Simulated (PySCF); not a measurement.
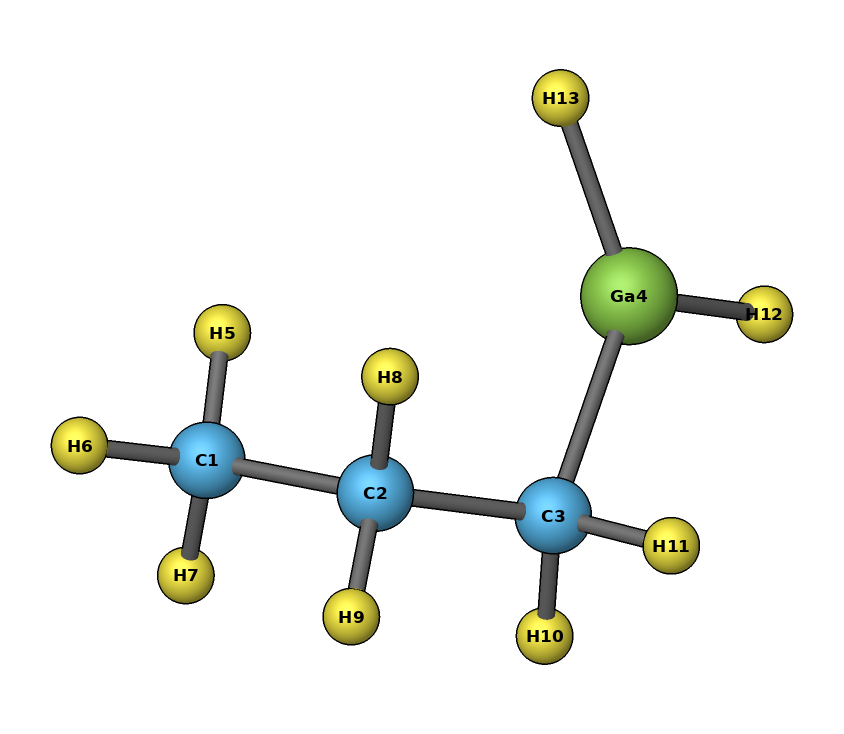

The questions are on Hirshfeld charges. Computed geometry: PBE0-D3(BJ)/def2-SVP optimisation. No frequency run is at hand to confirm it as a minimum. Method: PBE0/def2-SVP, gas phase (PySCF 2.14.0).

Give the Hirshfeld charges atom by atom.

| atom | value (e) |
| --- | --- |
| C1 | −0.11 |
| C2 | −0.06 |
| C3 | −0.18 |
| Ga4 | 0.41 |
| H5 | 0.03 |
| H6 | 0.04 |
| H7 | 0.04 |
| H8 | 0.03 |
| H9 | 0.03 |
| H10 | 0.03 |
| H11 | 0.03 |
| H12 | −0.14 |
| H13 | −0.14 |

The PBE0/def2-SVP NMR shielding run behind this (13 atoms in its input) needed 11 s (wall time) on one thread of Arm Neoverse V1, with a peak memory of 0.62 GiB. The host was shared, so the time is rough.
